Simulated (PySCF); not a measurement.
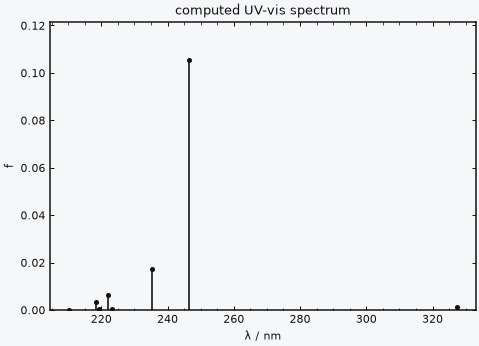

Vertical TDDFT excitations, B3LYP/def2-SVPD in PySCF 2.14.0, at a GFN2-xTB geometry (no frequency check), gas phase. The lowest 8 singlet states are shown.

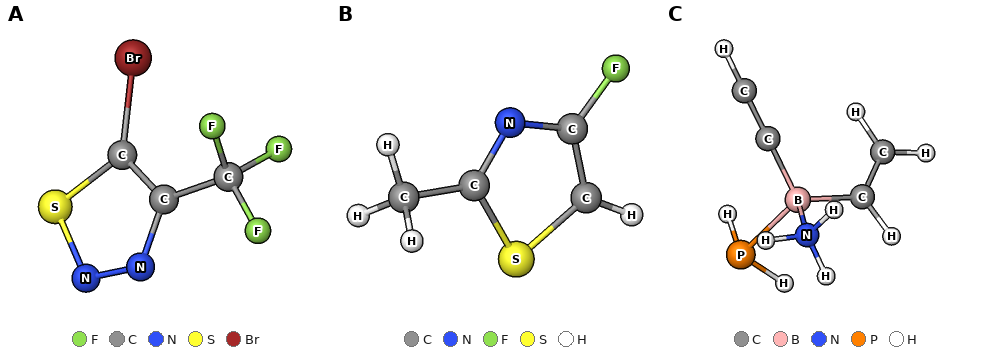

Whose absorption spectrum is this? Choose among the lettered structures.

Structure A, C₃BrF₃N₂S, SMILES FC(F)(F)c1nnsc1Br. Its lowest singlet lies at 3.79 eV (f = 0.001) and the brightest of those computed is S2 at 5.03 eV (246 nm), f = 0.106, mainly HOMO−1 → LUMO (92 %).

Caveats: the tight-binding geometry is rougher than a DFT one and adds to the error; spin-orbit coupling is left out, and with Br it can shift these levels and split any degenerate set; core orbitals are frozen in the response.

Run times: 3 timed runs behind this (TDDFT B3LYP/def2-SVPD; inputs of 10 to 16 atoms) took 62 s to 2.3 min of wall time each, on one thread of AMD EPYC or Intel Xeon at 2.5 GHz. The hosts were shared with other jobs.
